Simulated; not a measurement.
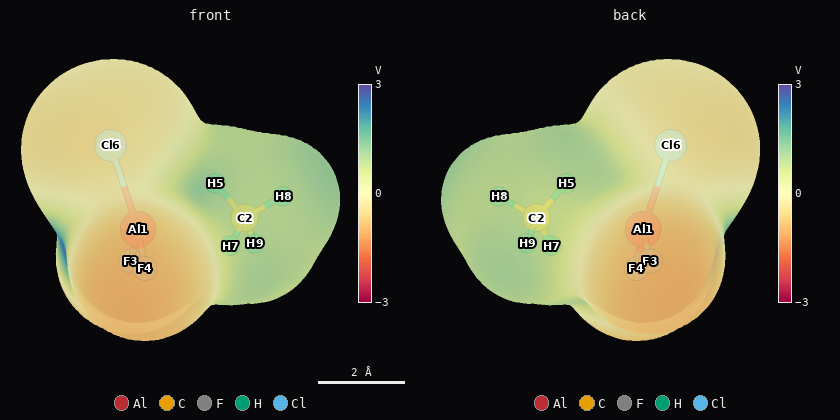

The picture shows: AlClF2···CH4. The molecular electrostatic potential painted on the density surface at 0.001 e/bohr³, seen from the front and from behind; red is negative and blue positive.

The product side of a reaction path; geometry: PBE0-D4/def2-TZVP.

These are results of RKS PBE0-D4/def2-TZVPP, not measurements.

| atom | x (Å) | y (Å) | z (Å) |
| --- | --- | --- | --- |
| Al | -1.2654 | 0.4642 | 0.1928 |
| C | 1.0834 | -0.4862 | -0.1789 |
| F | -1.7190 | -0.1575 | -1.2539 |
| F | -1.6055 | -0.3885 | 1.5536 |
| H | 0.8604 | 0.5412 | -0.4986 |
| Cl | -0.9172 | 2.5065 | 0.3670 |
| H | 0.4449 | -0.8843 | 0.6221 |
| H | 2.0892 | -0.4506 | 0.2371 |
| H | 1.0293 | -1.1449 | -1.0413 |

Q: Which sites attract a positive test charge, and which a negative one?

A: A positive charge is drawn to the negative regions and a negative charge to the positive ones. The most negative region (about −1.0 V) lies over F3 and F4, the most positive (about +2.3 V) over Al1.

The PBE0-D4/def2-TZVPP run behind this (9 atoms in its input) took 4.9 s of wall time on 4 threads of Intel Xeon at 2.5 GHz. Command: `dft run in.yaml --threads 4 --pin off --events-out ev --progress --plain --max-ram 9574MiB`. The host was shared, so the time is rough. The program was a development build.
